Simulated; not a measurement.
**From PBE to G0W0: LaBi (honeycomb monolayer)**

How far does one-shot GW move the PBE gap of LaBi (honeycomb monolayer)?

Method: PBE, then G0W0 on it, plane waves, PAW.

## Step 1: The starting structure

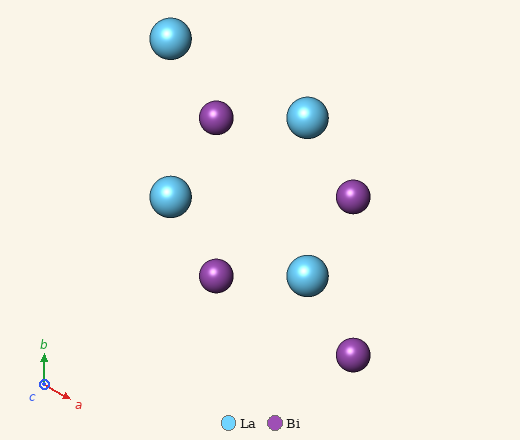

The cell as given, from above (lanthanum blue, bismuth purple). 2×2×1 cells are drawn.

The cell holds 2 atoms: 1 La and 1 Bi. Its edges and angles: a = 5.650 Å, b = 5.650 Å, c = 28.000 Å, α = 90.0°, β = 90.0°, γ = 120.0°. Vacuum lies along c.

The start is a generated structure, not a measured one. Spin-orbit coupling is left out unless a step names it. The default PAW set here is soft_2. Its files were made with PBE. The Coulomb interaction is cut off across the vacuum.

## Step 2: Relaxing the structure

A relaxation at this level of theory: leftover forces would pass straight into the levels.

This step: DFT, PBE, plane waves, PAW.

Contents of input.yaml:

```yaml
crystal:
  lattice:
    - [5.6504493963, 0.0, 0.0]
    - [-2.8252246982, 4.89343272, 0.0]
    - [0.0, 0.0, 28.0]
  atoms:
    - { symbol: La, position: [0.3333333333, 0.6666666667, 0.4928571429] }
    - { symbol: Bi, position: [0.6666666667, 0.3333333333, 0.5071428571] }
  periodic: [true, true, false]
kpoints:
  mp_grid: { grid: [6, 6, 1] }
hamiltonian:
  xc: pbe
scf:
  occupations: { method: fermi_dirac, width: 0.02 }
relax:
  f_tol: 0.01
  max_steps: 100
  cell: {}
output:
  write_density: true
  write_potential: true
  elf: true
  volumetric_format: npy
```

Command:

```console
$ dft run input.yaml --threads 4 --pin off --max-ram 13824MiB --backend cpu --events-out ev --progress --plain --runs-dir out
```

Numbers of over 12 decimals in the logs are rounded to 6 here.

Output:

```text
Engine: dft, aarch64-unknown-linux-gnu
Pseudopotentials: kind: paw
Pseudopotential: La, paw, valence charge 11, recommended cutoff 420 eV (normal), La.paw
Pseudopotential: Bi, paw, valence charge 15, recommended cutoff 420 eV (normal), Bi.paw
Functional definition: PBE
  parameter kappa = 0.804
  parameter beta = 0.066725
  exchange = pbe_x(kappa = kappa, mu = beta*pi^2/3)
  correlation = pbe_c(beta = beta)
Crystal: 2 atoms, lattice volume = 774.203 Å³
Basis set: ecut = 420 eV, 15141 PW (Γ), exchange–correlation on 80×80×384 points (8 copies of the dense FFT grid, shifted against one another)
Bands: 17, of which v1, the nominal top of the filled ones, is band 13 counted from 1 (12 counted from 0)
Symmetry: 6 space group operations
Space group: P3m1 (ITA 156), of the structure as read, at distance tolerance 9.2e-5 Å
k-points: 7 of 36 (time reversal used)
Non-local potential: La, projectors of the file, l = 0: 3, l = 1: 2, l = 2: 2, l = 3: 3
Non-local potential: Bi, projectors of the file, l = 0: 2, l = 1: 2, l = 2: 2, l = 3: 2
PAW form: soft (Blöchl's): semilocal exchange-correlation on the pseudo side does not see the compensation charge
PAW one-centre angular grid: La, 590 points (default); XC on 64 Gauss nodes
PAW one-centre angular grid: Bi, 590 points (default); XC on 64 Gauss nodes
Initial density: superposition of atomic densities (neutral atoms: chi_scale 0, normalization atom), corrected by the library's trained network
Initial wavefunctions: pseudopotential atomic-orbital guess
Functional: x = pbe(κ = 0.804, μ = 0.219515), c = pbe(β = 0.066725)
SCF iter   1: F=—  HF=-18646.399182 eV  |F-HF|=—  |Δ(HF+E_count)|=         —  Δρ=1.42e-3  dr2=3.54e-2  ethr=1.77e-3  ⟨swp⟩=7.0  Hψ=704  notcnv=0
preconditioner: auto → Resta (q_TF=auto, 1.550 Å⁻¹)  ε∞=3.7  [insulator: Δε(μ)=1.304 eV  Ē_g=2.004 eV  σ=0.020 eV  W_gap=1.00  n_scr=54 (ndim 8)  ℏωp=3.3 eV  f_vac=0.801  D(μ)=0.00/eV (n_scr^D=0)  ε∞_Penn≈3.7  vacuum switching on, ρ_ref=2.9e-4 e/Å³]
SCF iter   2: F=—  HF=-18646.397684 eV  |F-HF|=—  |Δ(HF+E_count)|=   1.50e-3  Δρ=7.56e-4  dr2=9.38e-3  ethr=1.36e-4  ⟨swp⟩=4.4  Hψ=366  notcnv=0
SCF iter   3: F=—  HF=-18646.397336 eV  |F-HF|=—  |Δ(HF+E_count)|=   3.49e-4  Δρ=3.43e-4  dr2=1.69e-3  ethr=3.61e-5  ⟨swp⟩=5.6  Hψ=246  notcnv=0  defer=2
SCF iter   4: F=—  HF=-18646.399237 eV  |F-HF|=—  |Δ(HF+E_count)|=   1.90e-3  Δρ=1.05e-4  dr2=2.51e-4  ethr=6.50e-6  ⟨swp⟩=4.0  Hψ=270  notcnv=0
SCF iter   5: F=—  HF=-18646.399513 eV  |F-HF|=—  |Δ(HF+E_count)|=   2.75e-4  Δρ=3.83e-5  dr2=5.15e-5  ethr=9.66e-7  ⟨swp⟩=4.1  Hψ=283  notcnv=0
SCF iter   6: F=—  HF=-18646.399626 eV  |F-HF|=—  |Δ(HF+E_count)|=   1.14e-4  Δρ=2.01e-5  dr2=7.83e-6  ethr=1.98e-7  ⟨swp⟩=2.9  Hψ=199  notcnv=0
SCF iter   7: F=—  HF=-18646.399620 eV  |F-HF|=—  |Δ(HF+E_count)|=   6.92e-6  Δρ=8.16e-6  dr2=2.12e-6  ethr=3.01e-8  ⟨swp⟩=3.0  Hψ=219  notcnv=0
SCF iter   8: F=—  HF=-18646.399618 eV  |F-HF|=—  |Δ(HF+E_count)|=   1.19e-6  Δρ=2.76e-6  dr2=1.25e-7  ethr=8.16e-9  ⟨swp⟩=2.6  Hψ=185  notcnv=0
SCF iter   9: F=-18646.399618 eV  HF=-18646.399618 eV  |F-HF|=7.97e-10  |Δ(HF+E_count)|=   1.80e-8  Δρ=7.88e-7  dr2=8.78e-9  ethr=3.85e-10  ⟨swp⟩=15.3  Hψ=1078  notcnv=0
SCF 1 converged in 9 iterations: F = -18646.399618 eV  dr2 = 8.78e-9
  greatest PAW one-centre occupation: 0.986 electrons in one spin orbital (limit 2), on the Bi atom at site 1 (counted from 0), in its partial waves of l = 2
relax step   1: F+E_penalty+E_count = -18646.39961829 eV  Δ(F+E_penalty+E_count) = +0.000e0 eV  max|allowed force component| = 2.967e-1 eV/Å  Δτ_max = 0.0000 Å  P = -1.929 N/m  Ω = 774.203 Å³  fix = [c, alpha, beta]  reactions: c -0.000 N/m  (9 SCF iters, dr2 threshold 1.00e-7 eV, accepted)
[...]
relax step   2: F+E_penalty+E_count = -18646.56221362 eV  Δ(F+E_penalty+E_count) = -1.626e-1 eV  max|allowed force component| = 4.781e-2 eV/Å  Δτ_max = 0.1361 Å  P = -0.909 N/m  Ω = 737.015 Å³  energy of the carried Pulay correction = +3.087e-4 eV  fix = [c, alpha, beta]  reactions: c -0.000 N/m  (8 SCF iters, dr2 threshold 2.00e-7 eV, accepted)
[...]
relax step   3: F+E_penalty+E_count = -18646.57393440 eV  Δ(F+E_penalty+E_count) = -1.172e-2 eV  max|allowed force component| = 2.960e-2 eV/Å  Δτ_max = 0.0169 Å  P = -0.739 N/m  Ω = 731.369 Å³  energy of the carried Pulay correction = +3.570e-4 eV  fix = [c, alpha, beta]  reactions: c -0.000 N/m  (6 SCF iters, dr2 threshold 2.00e-7 eV, accepted)
[...]
relax step   4: F+E_penalty+E_count = -18646.59445978 eV  Δ(F+E_penalty+E_count) = -2.053e-2 eV  max|allowed force component| = 1.138e-3 eV/Å  Δτ_max = 0.0372 Å  P = -0.000 N/m  Ω = 708.476 Å³  energy of the carried Pulay correction = +5.562e-4 eV  fix = [c, alpha, beta]  reactions: c -0.000 N/m  (8 SCF iters, dr2 threshold 2.00e-7 eV, accepted)
[...]
relax step   5: F+E_penalty+E_count = -18646.59382157 eV  Δ(F+E_penalty+E_count) = +6.382e-4 eV  max|allowed force component| = 1.125e-3 eV/Å  Δτ_max = 0.0000 Å  P = +0.001 N/m  Ω = 708.476 Å³  fix = [c, alpha, beta]  reactions: c +0.000 N/m  stress off target by 6.37e-4 N/m on what of the cell is left free  SCF on the basis re-selected at this cell (its energy is not comparable with the rows above)  (7 SCF iters)
basis re-selected at this cell: Δ(F+E_penalty+E_count) = +6.382e-4 eV, ΔP = +0.001 N/m vs the last step (what re-selecting the basis moved, of the pressure what is left beyond the Pulay correction that the steps carried, after the strain that the cell walked since its last selection, with what the two solves' SCF thresholds leave and, on support functions, any second-order correction that the steps lacked; it is no m [...]
WARN: The output density's exchange-correlation potential varies sharply where the density is thin. Do not read a vacuum level from v_tot or v_xc, or from such a field of the output density. On a cell that repeats whose density bears no net charge and no dipole along the vacuum's axis use v_es (v_loc + v_h of the components); under efield.dipole_correction with no amplitude use v_es + v_field, which holds any externa [...]
SCF converged after 7 iterations
Free energy (F): -18646.593822 eV
Harris-Foulkes:  -18646.593822 eV  (|F-HF|=3.17e-10)
Internal energy: -18646.593822 eV  (E = F + TS)
E sigma→0 (E₀):  -18646.593822 eV
Fermi energy:    -3.348733 eV
--- Per-component energies (eV) ---
  E_band       = -500.403929
  E_kinetic    = 493.478900
  E_local      = -17522.682735  (includes V_loc(G=0)·N_el)
  E_nonlocal   = 654.341153
  E_hartree    = 8256.865619
  E_xc         = -287.605522
  E_vxc        = -287.952350  (∫ρ·V_xc dr)
  E_paw        = -16081.352966  (= ΣΔE_a)
  E_vpaw       = -351.319565  (= ΣTr[D̂ρ^β])
  E_aug_tail   = -0.000436  (compensation charges beyond the density's cutoff)
  E_ewald      = 5840.362165
  E_smearing   = -0.000000  (= −TS)
  E_closure    = 0.000000  (closes the sum)
  Σ components = -18646.593822   (vs F -18646.593822, Δ=0.00e0)
--- Forces (eV/Å), atoms counted from 1 ---
  atom   1  La     0.00000000     0.00000000     0.00112560
  atom   2  Bi     0.00000000     0.00000000    -0.00112371
  max |Σ_I F_I| component: 1.88e-6 eV/Å
--- 2D stress c σ (N/m, compression-positive) ---
        0.000637       0.000000      -0.000000
        0.000000       0.000637      -0.000000
       -0.000000      -0.000000       0.000000
  P = ½ c Tr σ = 0.0006 N/m
--- Band table (eV; the first three rows and the last of 7) ---
  k-point 0: bands = [... 9 lower, -13.1718, -4.9636, -4.9636, -4.1411, -2.7302, -2.2814, -2.2814, -2.2732]
  k-point 1: bands = [... 9 lower, -13.0808, -5.0892, -4.7734, -4.2309, -2.5778, -2.3016, -2.2950, -2.2809]
  k-point 2: bands = [... 9 lower, -12.8977, -5.1836, -4.3785, -4.3067, -2.3472, -2.3220, -2.3000, -2.2763]
  k-point 6: bands = [... 9 lower, -12.7564, -4.9954, -4.4345, -4.0129, -2.4303, -2.4099, -2.3150, -2.2968]
--- Relaxed structure (4 steps of the walk, 4 accepted, 1 SCFs on fresh bases) ---
  F+E_penalty+E_count = -18646.59382157 eV   max|allowed force component| = 1.125e-3 eV/Å   (the final SCF, on the basis selected at the relaxed cell)
  cell:  # Å, volume = 708.4763 Å³
    - [5.405282, 2.7615155332253076e-11, 0]
    - [-2.702641, 4.681111, 0]
    - [0, 0, 28.0]
  atoms:
    - { symbol: La, position: [0.333333, 0.666667, 0.499651] }
    - { symbol: Bi, position: [0.666667, 0.333333, 0.500349] }
```

The job ended after 17 s (4 threads of Arm Neoverse V1, shared host; peak memory 0.91 GiB).

The steps of the relaxation:

| step | energy less that of the first step (eV) | largest force component (eV/Å) | volume (Å³) |
| --- | --- | --- | --- |
| 1 | 0.0000 | 0.2967 | 774.20 |
| 2 | -0.1626 | 0.0478 | 737.02 |
| 3 | -0.1743 | 0.0296 | 731.37 |
| 4 | -0.1948 | 0.0011 | 708.48 |
| 5* | -0.1942 | 0.0011 | 708.48 |

Relaxation steps marked * repeat the geometry before them on a plane-wave basis chosen anew for their cell, so energy and pressure can jump there.

Forces are held to the 6 operations that the run works with; a distortion that breaks them can't arise in this run.

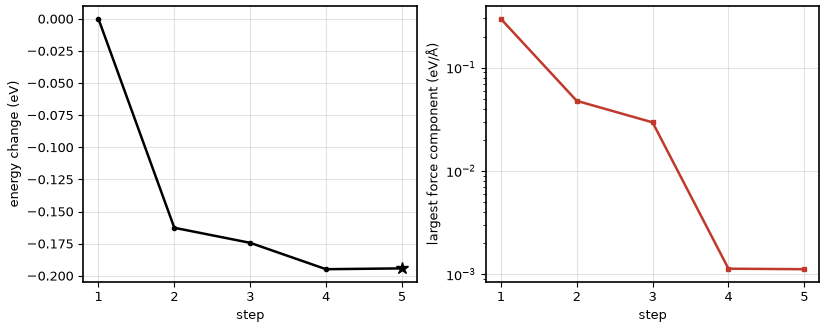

Energy and largest force along the relaxation. Stars mark steps on a basis chosen anew.

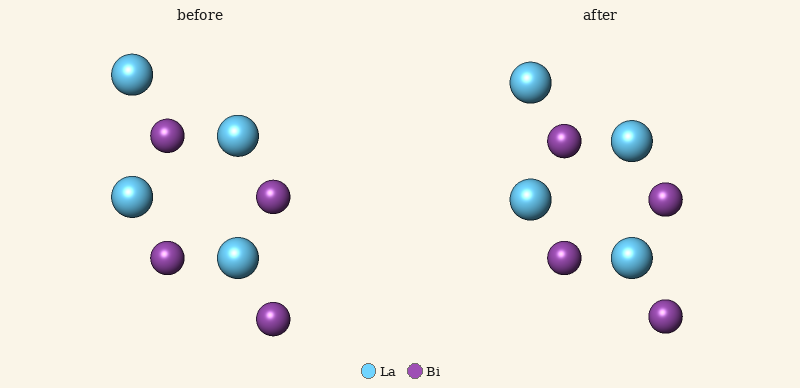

Before and after, at one scale.

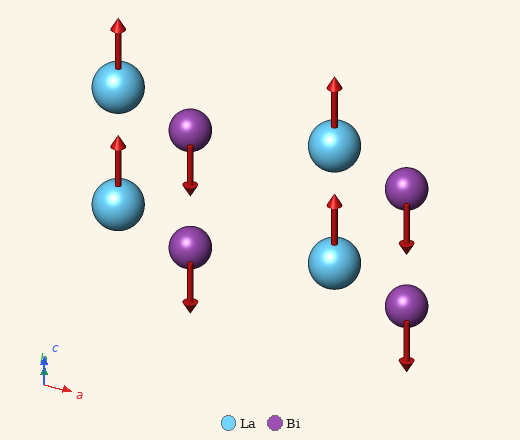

Displacements in the relaxation, exaggerated, measured against the changing cell; the longest in the cell stands for 0.19 Å. 2×2×1 cells are drawn.

| cell as run | before | after | change |
| --- | --- | --- | --- |
| a (Å) | 5.650 | 5.405 | -4.3 % |
| b (Å) | 5.650 | 5.405 | -4.3 % |

The atoms that moved most (Å, along periodic axes as changes of fractional coordinates times the final cell, across vacuum about the mean position):

```csv
atom,dx,dy,dz,length
La1,0.000,0.000,0.190,0.190
Bi2,0.000,0.000,-0.190,0.190
```

Final coordinates:

```cif
data_structure
_symmetry_space_group_name_H-M 'P 1'
_symmetry_Int_Tables_number 1
_cell_length_a 5.4053
_cell_length_b 5.4053
_cell_length_c 28.0000
_cell_angle_alpha 90.000
_cell_angle_beta 90.000
_cell_angle_gamma 120.000
_cell_volume 708.48
loop_
_atom_site_label
_atom_site_type_symbol
_atom_site_fract_x
_atom_site_fract_y
_atom_site_fract_z
_atom_site_occupancy
La1 La 0.33333 0.66667 0.49965 1
Bi2 Bi 0.66667 0.33333 0.50035 1
```

## Step 3: Bands along the symmetry lines

Levels along a band path, at the cheap level, show where the edges lie and whether the meshes to come will hold them.

The cell differs from the one that the last finished run ended in (c 28.000 → 23.200 Å).

Contents of input.yaml:

```yaml
crystal:
  lattice:
    - [5.4052815204, 0.0, 0.0]
    - [-2.7026407602, 4.6811111113, 0.0]
    - [0.0, 0.0, 23.2]
  atoms:
    - { symbol: La, position: [0.3333333333, 0.6666666667, 0.4995783289] }
    - { symbol: Bi, position: [0.6666666667, 0.3333333333, 0.5004216711] }
  periodic: [true, true, false]
kpoints:
  mp_grid: { grid: [3, 3, 1] }
  band_path:
    path:
      - [0, 0, 0]
      - [0.5, 0, 0]
      - [0.3333333333333, 0.3333333333333, 0]
      - [0, 0, 0]
    npoints: 10
hamiltonian:
  xc: pbe
scf:
  occupations: { method: fermi_dirac, width: 0.02 }
  n_extra_bands: 4
output:
  eigenvalues: true
  forces: true
  stress: true
  write_density: true
  write_potential: true
  elf: true
  volumetric_format: npy
```

Output:

```text
[...]
Crystal: 2 atoms, lattice volume = 587.023 Å³
Basis set: ecut = 420 eV, 11447 PW (Γ), exchange–correlation on 80×80×320 points (8 copies of the dense FFT grid, shifted against one another)
Bands: 17, of which v1, the nominal top of the filled ones, is band 13 counted from 1 (12 counted from 0)
Symmetry: 6 space group operations
[...]
k-points: 3 of 9 (time reversal used)
[...]
SCF iter   1: F=—  HF=-18646.607762 eV  |F-HF|=—  |Δ(HF+E_count)|=         —  Δρ=1.25e-3  dr2=1.68e-2  ethr=1.77e-3  ⟨swp⟩=7.7  Hψ=306  notcnv=0
[...]
SCF iter   8: F=-18646.610210 eV  HF=-18646.610210 eV  |F-HF|=7.75e-9  |Δ(HF+E_count)|=   3.30e-8  Δρ=1.17e-6  dr2=1.69e-8  ethr=3.85e-10  ⟨swp⟩=18.3  Hψ=567  notcnv=0
SCF 1 converged in 8 iterations: F = -18646.610210 eV  dr2 = 1.69e-8
[...]
NSCF: frozen V_eff on 31 k-points
[...]
SCF converged after 8 iterations
Free energy (F): -18646.610210 eV
[...]
Internal energy: -18646.610210 eV  (E = F + TS)
E sigma→0 (E₀):  -18646.610210 eV
Fermi energy:    -3.373655 eV
[...]
--- Forces (eV/Å), atoms counted from 1 ---
  atom   1  La     0.00000000    -0.00000000     0.00064141
  atom   2  Bi     0.00000000     0.00000000    -0.00059564
  max |Σ_I F_I| component: 4.58e-5 eV/Å
--- 2D stress c σ (N/m, compression-positive) ---
       -0.071053       0.000000       0.000000
        0.000000      -0.071053       0.000000
        0.000000       0.000000       0.000000
  P = ½ c Tr σ = -0.0711 N/m
--- Band table (eV) ---
  k-point 0: bands = [... 9 lower, -13.1876, -4.9738, -4.9738, -4.1501, -2.7386, -2.3094, -2.3094, -2.3023]
  k-point 1: bands = [... 9 lower, -12.9139, -5.1931, -4.3878, -4.3181, -2.3642, -2.3494, -2.3272, -2.3042]
  k-point 2: bands = [... 9 lower, -12.7728, -5.0063, -4.4442, -4.0226, -2.4400, -2.4206, -2.3429, -2.3245]
```

It took 5.2 s on 4 threads; peak memory 0.75 GiB.

In the SCF lines HF is the Harris–Foulkes energy and dr2 the Hartree energy of the density residual, in eV; the loop may stop once dr2 is under the threshold and the program's other checks hold. Hψ counts applications of the Hamiltonian.

This step gave:

* filled bands: 13
* gap: 1.267 eV
* valence top at: k = (0.433, 0.133, 0.000)
* conduction bottom at: Γ
* least direct gap: 1.411 eV
* cell height: 23.2 Å
* thickness between outer atoms: 0.01957 Å
* ionisation potential (top face): 4.034 eV
* electron affinity (top face): 2.767 eV

The gap is indirect, with the least direct gap 0.14 eV higher.

Electronic bands along the path, in eV, zero at the top of the highest nominally filled band:

| point | band 10 | band 11 | band 12 | band 13 | band 14 | band 15 | band 16 | band 17 |
| --- | --- | --- | --- | --- | --- | --- | --- | --- |
| Γ | -9.18 | -0.97 | -0.97 | -0.14 | 1.27 | 1.70 | 1.70 | 1.70 |
| M | -8.82 | -1.16 | -0.44 | 0.00 | 1.65 | 1.68 | 1.70 | 1.71 |
| K | -8.77 | -1.00 | -0.44 | -0.02 | 1.57 | 1.58 | 1.66 | 1.68 |
| Γ | -9.18 | -0.97 | -0.97 | -0.14 | 1.27 | 1.70 | 1.70 | 1.70 |

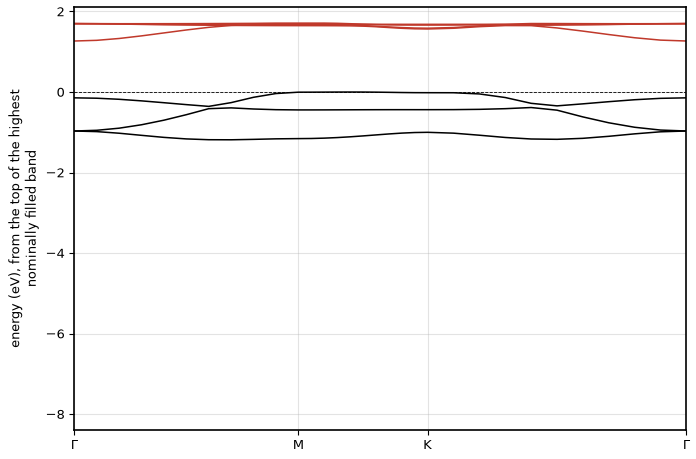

Electronic bands along the path; lines of filled and empty bands in two colours.

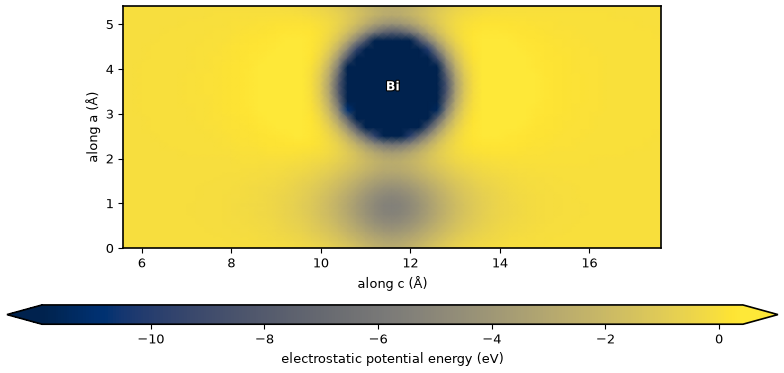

Electrostatic potential energy in the ca plane at fractional y = 0.333, with atoms of Bi within 0.2 Å of it. With pseudopotentials it is smooth inside the atoms' cores, unlike the true potential. The far vacuum is left out of the map.

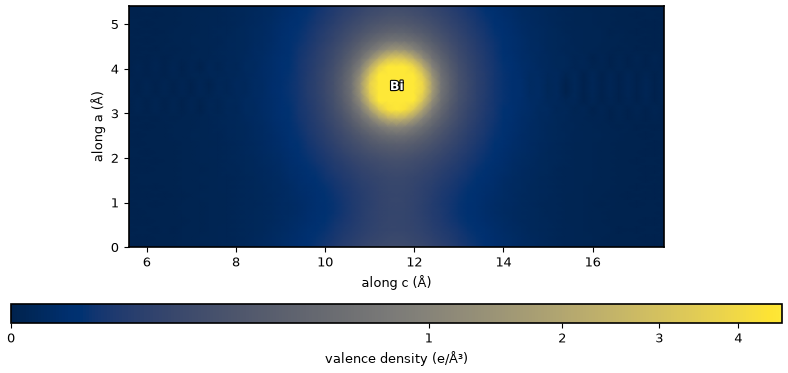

Valence density in the ca plane at fractional y = 0.333, with atoms of Bi within 0.2 Å of it. It is the smooth field of the valence electrons, not physical close to the nuclei. The colour scale is stretched toward low values. The far vacuum is left out of the map.

(Continued in part 2 of 2.)

[Paths, hosts, dates, memory and timing lines, banners, echoed tables and standing remarks are left out of the program output.]

[Logs are printed without paths, hosts, clocks, repeated set-up lines and the standing remarks that a program may print on its own settings, such as how far it seeks lower states.]

[Runs of the session that timed out or met a known fault of the program may be left out.]

[Cells called generated may have been cut or substituted from an entry of the Crystallography Open Database or the Materials Project.]

[Hosts, paths, dates, database ids (printed as entryN), source tags and the programs' standing remarks are cut or masked in the printed files.]
